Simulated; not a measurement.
# alpha-Ga2Se3 ferroelectric layer 4 layers, AB: dipole of the cell against applied field, fitted and tested on a withheld row

System: alpha-Ga2Se3 ferroelectric layer 4 layers, AB, 12 Se and 8 Ga in the cell. Cell as run: a = 3.790, b = 3.790, c = 52.540 Å, angles 90.0, 90.0, 120.0°, 20 atoms. From the study “4-layer alpha-Ga2Se3 ferroelectric layer (AB) in a perpendicular field”.

Method: plane-wave DFT, PBE-D3(BJ), built-in PAW; response to a field along the normal, atoms held. The program's warnings: vacuum below Fermi and xc potential rough in thin density. There is no gap over 0.03 eV, with or without the field. Spin-orbit coupling is left out.

Computed values, one withheld:

```tsv
applied field (V/Å)	dipole of the cell (e·Å)
-0.1	-0.403
0	-0.153
0.1	?
0.2	0.348
0.3	0.599
```

Q: What dipole of the cell should the row at applied field = 0.1 V/Å hold? Fit a suitable law to the other rows.

**Law.** In a weak field the induced dipole is proportional to the field, so the points should lie on a straight line whose intercept is the permanent dipole. In symbols, p = c0 + c1 F, with dipole of the cell in e·Å.

**Fit.** Least squares on 4 rows: the means are 0.1 for F and 0.09775 for the value; the sums about the means are Sxx = 0.1 and Sxy = 0.2505. So c1 = Sxy/Sxx = 2.505 and c0 = 0.09775 − c1 × 0.1 = -0.15275.

```tsv
applied field (V/Å)	computed	fit	computed − fit
-0.1	-0.403	-0.4032	0.0002
0	-0.153	-0.1527	-0.0003
0.2	0.348	0.3483	-0.0003
0.3	0.599	0.5987	0.0003
```

The slope, 2.5 e Å²/V, is the response of the cell; times 14.40 eV Å it is a polarisability volume α of 36.1 Å³. Over the cell's area of 12.44 Å², 4πα/A = 36.4 Å, which in a slab model is d (1 − 1/ε).

**Prediction.** At applied field = 0.1 V/Å the law predicts 0.0978 e·Å. The computed value is 0.098 e·Å, within one unit of its last digit of the prediction. The row lies between fitted rows, so this is an interpolation. The miss is of the size of the rounding of the printed values.

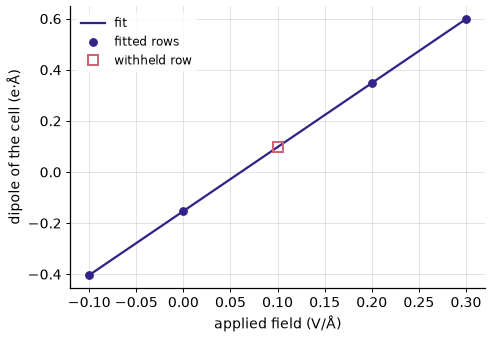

The rows, the fitted law and the withheld row.

Measured cost of this study's runs, whether or not they are used above (PBE-D3(BJ), Ga2Se3, 20 atoms, k-mesh 12×12×1, cutoff 420 eV), all on 4 threads of Arm Neoverse V2, shared host:

| run | runs | wall time |
| --- | --- | --- |
| SCF, bands and DOS | 1 | 4.8 min |
| SCF and bands | 4 | 4.5 to 4.7 min each |

[Logs are printed without paths, hosts, clocks, repeated set-up lines and the standing remarks that a program may print on its own settings, such as how far it seeks lower states.]

[Hosts, paths, dates, database ids (printed as entryN), source tags and the programs' standing remarks are cut or masked in the printed files.]

[Maps of the electrostatic potential energy from the program leave out the sawtooth potential of an applied field or a dipole correction, so their vacuum need not be flat; planar profiles and work functions include it.]
